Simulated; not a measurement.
# Single-point calculation of Al$_{5}$Cu

System: Al$_{5}$Cu (P-3m1, 6 atoms in the cell).
Method: DFT, PBE, plane waves, PAW, no spin polarisation.

The structure was made by a generator, so it may or may not be a known phase. Some settings of this run were made unusual or wrong on purpose.

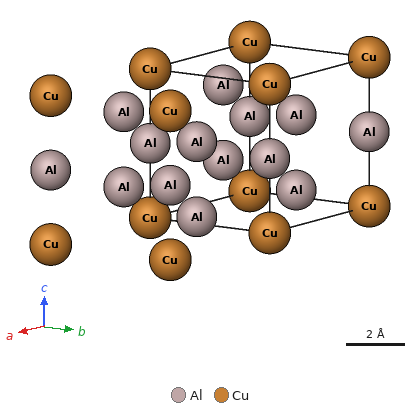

Fig. 1: The structure (spheres-only view of the cell of the calculation, repeated 2 × 1 × 1, seen at an oblique angle). An atom can appear more than once, as a periodic image.

## Input file
```yaml
crystal:
  lattice:
    - [4.4716586836, 0.0, 0.0]
    - [-2.2358293418, 3.8725700171, 0.0]
    - [0.0, 0.0, 5.5120916489]
  atoms:
    - { symbol: Al, position: [0.3333333333, 0.6666666667, 0.1341590443] }
    - { symbol: Al, position: [0.6666666667, 0.3333333333, 0.3607475396] }
    - { symbol: Al, position: [0.0, 0.0, 0.5] }
    - { symbol: Al, position: [0.3333333333, 0.6666666667, 0.6392524604] }
    - { symbol: Al, position: [0.6666666667, 0.3333333333, 0.8658409557] }
    - { symbol: Cu, position: [0.0, 0.0, 0.0] }
basis:
  ecutwfc: "80 eV"
kpoints:
  mp_grid: { grid: [12, 12, 8] }
hamiltonian:
  xc: pbe
scf:
  occupations: { method: gaussian, width: 0.1 }
  max_iter: 50
output:
  forces: true
  eigenvalues: true
  stress: true
```

Machine: 1 thread of Arm Neoverse V2, 24 GiB of memory available, shared host.

Command:
```bash
dft run input.yaml --threads 1 --pin off --max-ram 2560MiB --backend cpu --events-out ev --progress --plain --runs-dir out
```

## The program's output
```
Warning: basis.ecutwfc = 80 eV is below the records' recommended 420 eV, and the density's cutoff is lower with it unless basis.ecutrho_ratio is high enough to keep the records' density cutoff: compare with a run at a higher cutoff
Engine: dft, aarch64-unknown-linux-gnu
Pseudopotentials: kind: paw
Pseudopotential: Al, paw, valence charge 3, recommended cutoff 420 eV (normal), Al.paw
Pseudopotential: Cu, paw, valence charge 19, recommended cutoff 420 eV (normal), Cu.paw
Functional definition: PBE
  parameter kappa = 0.804
  parameter beta = 0.06672455060314922
  exchange = pbe_x(kappa = kappa, mu = beta*pi^2/3)
  correlation = pbe_c(beta = beta)
Crystal: 6 atoms, lattice volume = 95.452 Å³
Basis set: ecut = 80 eV, 159 PW (Γ), exchange–correlation on 30×30×36 points (8 copies of the dense FFT grid, shifted against one another)
Bands: 23, of which v1, the nominal top of the filled ones, is band 17 counted from 1 (16 counted from 0)
Symmetry: 12 space group operations
Space group: P-3m1 (ITA 164), of the structure as read, at distance tolerance 4.6e-5 Å
k-points: 131 of 1152
Non-local potential: Al, projectors of the file, l = 0: 2, l = 1: 2, l = 2: 1
Non-local potential: Cu, projectors of the file, l = 0: 3, l = 1: 2, l = 2: 3, l = 3: 1
PAW form: soft (Blöchl's): semilocal exchange-correlation on the pseudo side does not see the compensation charge
PAW one-centre angular grid: Al, 110 points (default); XC on 64 Gauss nodes
PAW one-centre angular grid: Cu, 590 points (default); XC on 64 Gauss nodes
Initial density: superposition of atomic densities (neutral atoms: chi_scale 0, normalization atom), corrected by the library's trained network
Initial wavefunctions: pseudopotential atomic-orbital guess
Functional: x = pbe(κ = 0.804, μ = 0.2195149727645171), c = pbe(β = 0.06672455060314922)
SCF iter   1: F=—  HF=-8960.794275 eV  |F-HF|=—  |Δ(HF+E_count)|=         —  Δρ=1.40e0  dr2=1.40e3  ethr=1.77e-3  ⟨swp⟩=7.5  Hψ=15885  notcnv=0
preconditioner: auto → LDOS  [metal: Δε(μ)=0.017 eV  Ē_g=7.887 eV  σ=0.100 eV  W_gap=0.09  n_scr=22 (ndim 8)  ℏωp=19.4 eV  f_vac=0.121  D(μ)=2.90/eV (n_scr^D=22)  β→1.0]
SCF iter   2: F=—  HF=-8327.193959 eV  |F-HF|=—  |Δ(HF+E_count)|=    6.34e2  Δρ=4.01e-1  dr2=1.35e2  ethr=1.77e-3  ⟨swp⟩=9.7  Hψ=23759  notcnv=0  defer=138
preconditioner: auto → Kerker (q_TF=auto, 2.297 Å⁻¹)  [metal: Δε(μ)=0.002 eV  Ē_g=7.346 eV  σ=0.100 eV  W_gap=0.01  n_scr=22 (ndim 8)  ℏωp=14.2 eV  f_vac=0.005  D(μ)=2.27/eV (n_scr^D=20)  β→0.5]
SCF iter   3: F=—  HF=-8252.602315 eV  |F-HF|=—  |Δ(HF+E_count)|=    7.46e1  Δρ=1.10e-1  dr2=2.30e1  ethr=1.77e-3  ⟨swp⟩=6.3  Hψ=10350  notcnv=0  defer=161
SCF iter   4: F=—  HF=-8241.655318 eV  |F-HF|=—  |Δ(HF+E_count)|=    1.09e1  Δρ=3.26e-2  dr2=2.17e0  ethr=1.77e-3  ⟨swp⟩=5.6  Hψ=8221  notcnv=0  defer=156
SCF iter   5: F=—  HF=-8240.855305 eV  |F-HF|=—  |Δ(HF+E_count)|=   8.00e-1  Δρ=1.73e-2  dr2=5.36e-1  ethr=1.77e-3  ⟨swp⟩=3.9  Hψ=6551  notcnv=0  defer=149
SCF iter   6: F=—  HF=-8240.552164 eV  |F-HF|=—  |Δ(HF+E_count)|=   3.03e-1  Δρ=4.63e-3  dr2=3.58e-2  ethr=1.58e-3  ⟨swp⟩=2.7  Hψ=4653  notcnv=0  defer=146
SCF iter   7: F=—  HF=-8240.530444 eV  |F-HF|=—  |Δ(HF+E_count)|=   2.17e-2  Δρ=2.54e-4  dr2=5.48e-5  ethr=1.05e-4  ⟨swp⟩=2.2  Hψ=4276  notcnv=0  defer=144
SCF iter   8: F=—  HF=-8240.496361 eV  |F-HF|=—  |Δ(HF+E_count)|=   3.41e-2  Δρ=1.05e-4  dr2=1.12e-5  ethr=1.61e-7  ⟨swp⟩=3.0  Hψ=5439  notcnv=0  defer=141
SCF iter   9: F=—  HF=-8240.496387 eV  |F-HF|=—  |Δ(HF+E_count)|=   2.61e-5  Δρ=1.67e-4  dr2=5.15e-5  ethr=3.28e-8  ⟨swp⟩=2.5  Hψ=4563  notcnv=0  defer=141  recentre
SCF iter  10: F=—  HF=-8240.496358 eV  |F-HF|=—  |Δ(HF+E_count)|=   2.91e-5  Δρ=4.42e-5  dr2=1.94e-6  ethr=3.28e-8  ⟨swp⟩=2.4  Hψ=4194  notcnv=0  defer=141
SCF iter  11: F=-8240.496357 eV  HF=-8240.496357 eV  |F-HF|=3.15e-8  |Δ(HF+E_count)|=   5.68e-7  Δρ=8.96e-6  dr2=7.76e-8  ethr=2.94e-10  ⟨swp⟩=10.6  Hψ=17687  notcnv=0
SCF 1 converged in 11 iterations: F = -8240.496357 eV  dr2 = 7.76e-8
  greatest PAW one-centre occupation: 1.837 electrons in one spin orbital (limit 2), on the Cu atom at site 5 (counted from 0), in its partial waves of l = 1
```

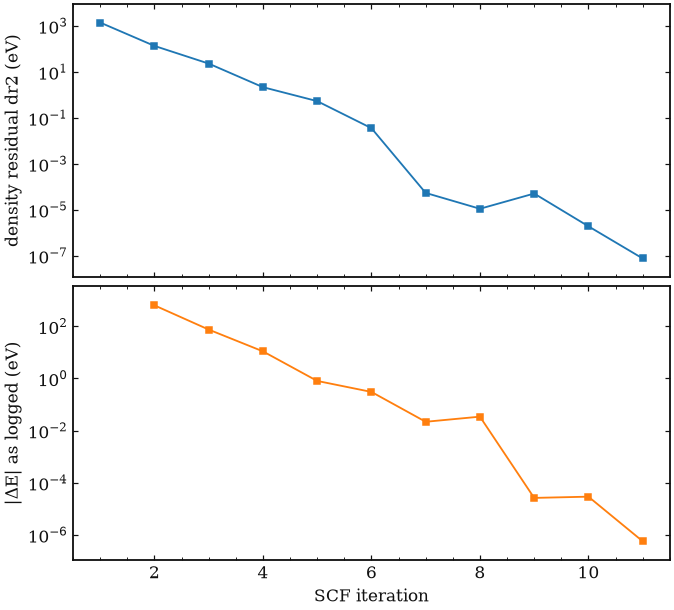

Fig. 2: Convergence of the self-consistent field: density residual dr2 and size of the energy change against the SCF iteration. The residual comes down, with one marked jump up, by a factor of about 5, at step 9.

```
SCF converged after 11 iterations
Free energy (F): -8240.496357 eV
Harris-Foulkes:  -8240.496357 eV  (|F-HF|=3.15e-8)
Internal energy: -8240.487355 eV  (E = F + TS)
E sigma→0 (E₀):  -8240.491856 eV
Entropy (-TS):   -0.009003 eV (-1.500 meV/atom)
Fermi energy:    10.931523 eV
--- Per-component energies (eV) ---
  E_band       = -1103.681571
  E_kinetic    = 761.270191
  E_local      = -4042.788699  (includes V_loc(G=0)·N_el)
  E_nonlocal   = 275.803036
  E_hartree    = 1327.173979
  E_xc         = -379.378129
  E_vxc        = -379.278628  (∫ρ·V_xc dr)
  E_paw        = -3819.941358  (= ΣΔE_a)
  E_vpaw       = -366.151357  (= ΣTr[D̂ρ^β])
  E_aug_tail   = -6.889910  (compensation charges beyond the density's cutoff)
  E_ewald      = -2355.736465
  E_smearing   = -0.009003  (= −TS)
  E_closure    = 0.000000  (closes the sum)
  Σ components = -8240.496357   (vs F -8240.496357, Δ=0.00e0)
--- Forces (eV/Å), atoms counted from 1 ---
  atom   1  Al     0.00000000     0.00000000    -1.13714258
  atom   2  Al     0.00000000     0.00000000    -0.60889395
  atom   3  Al    -0.00000000     0.00000000     0.00000000
  atom   4  Al    -0.00000000     0.00000000     0.60889395
  atom   5  Al    -0.00000000    -0.00000000     1.13714258
  atom   6  Cu    -0.00000000     0.00000000     0.00000000
  max |Σ_I F_I| component: 2.31e-18 eV/Å
--- Stress (GPa, compression-positive) ---
      -34.623023      -0.000000       0.000000
        0.000000     -34.623023      -0.000000
        0.000000      -0.000000     -30.430516
  P = ⅓ Tr σ = -33.2255 GPa (-332.255 kbar)
--- Band table (eV; the first three rows and the last of 131) ---
  k-point 0: bands = ["-178.6614", "-110.1721", "-110.1721", "-100.9602", "-29.0359", "-29.0359", "-26.0525", "-20.0515", "-20.0515", "-1.9166", "3.2020", "5.3941", "8.6209", "9.6995", "9.6995", "10.0372", "10.0372", "10.5033", "13.4312", "13.4312", "14.0886", "14.4045", "14.4045"]
  k-point 1: bands = ["-178.1788", "-110.2230", "-110.2230", "-98.5817", "-29.0032", "-29.0032", "-23.1594", "-19.9789", "-19.9789", "-1.7950", "2.8606", "5.9242", "8.7774", "9.7719", "9.7719", "10.1057", "10.1057", "10.5877", "13.0575", "13.0575", "13.5114", "13.5114", "13.5934"]
  k-point 2: bands = ["-182.1126", "-111.8696", "-111.8696", "-109.6095", "-29.6191", "-29.6191", "-28.6879", "-23.4774", "-23.4774", "-2.0456", "1.7974", "7.1767", "9.0274", "9.9507", "9.9507", "10.2983", "10.2983", "10.7456", "12.1429", "12.1429", "12.2317", "12.6166", "12.6166"]
  k-point 130: bands = ["-178.4704", "-105.2721", "-105.1651", "-105.1651", "-23.1679", "-23.1679", "-21.9887", "-21.9887", "-21.6651", "-0.1995", "4.5863", "4.6195", "4.6195", "4.6951", "4.6951", "13.4343", "13.8221", "13.9422", "13.9422", "14.2697", "14.2697", "14.5311", "14.6617"]
```

## What the run reported

| quantity | value |
| --- | --- |
| outcome | converged |
| space group (tolerance 0.01 Å) | P-3m1 (164) |
| electrons treated | 34 |
| free energy | −8240.4964 eV |
| Fermi energy | 10.932 eV |
| gap on the k-point mesh | none (metallic) |
| pressure | −33.23 GPa |
| largest force (length of the vector) | 1.137 eV/Å |
| wall time | 3.3 s |
| peak memory | 0.29 GiB |

## What went wrong

This input holds a deliberate fault: a cutoff far too low (`basis.ecutwfc`). The plane-wave basis is far from complete, so energies, forces and above all the stress are wrong. The program still converged, but the numbers can't be taken as results for the intended system. The program warns: the cutoff is below the recommended one.
